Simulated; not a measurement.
# BN and GaN: how the bands change down the column

BN and GaN in single layers of one structure, both computed with PBE. They differ in one element alone, B and Ga, which stand in one column of the periodic table. Each panel has its zero at its own valence-band top.

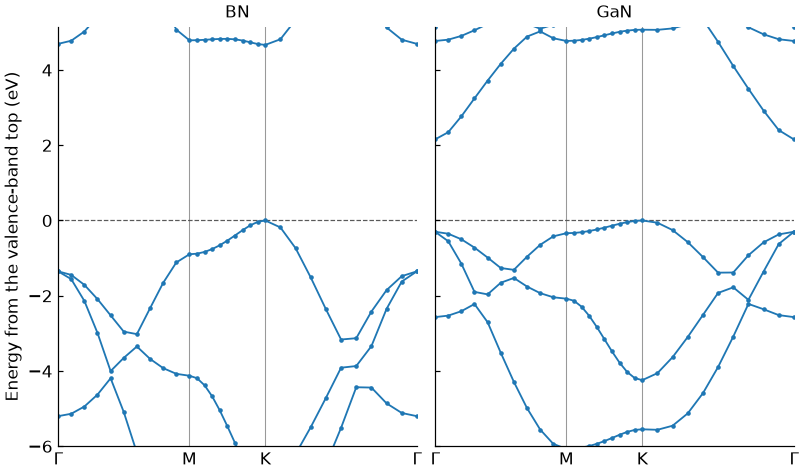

| compound | a (Å) | gap on the path (eV) | kind | valence top | conduction bottom |
| --- | --- | --- | --- | --- | --- |
| BN | 2.51 | 4.67 | direct | K | K |
| GaN | 3.21 | 2.15 | indirect | K | Γ |

From BN to GaN the gap falls, from 4.67 to 2.15 eV. BN is direct and GaN is indirect.

Measured cost of the runs behind these results (SCF and bands, PBE, 2 atoms, cutoff 420 eV), on shared hosts:

| formula | k-mesh | hardware | wall time |
| --- | --- | --- | --- |
| BN | 9×9×1 | 1 × NVIDIA H100 80GB HBM3 (shared by up to 6 runs) with 3 threads of AMD EPYC 7R13 (Zen 3) | 13 s |
| GaN | 12×12×1 | 12 threads of Arm Neoverse V2 | 14 s |
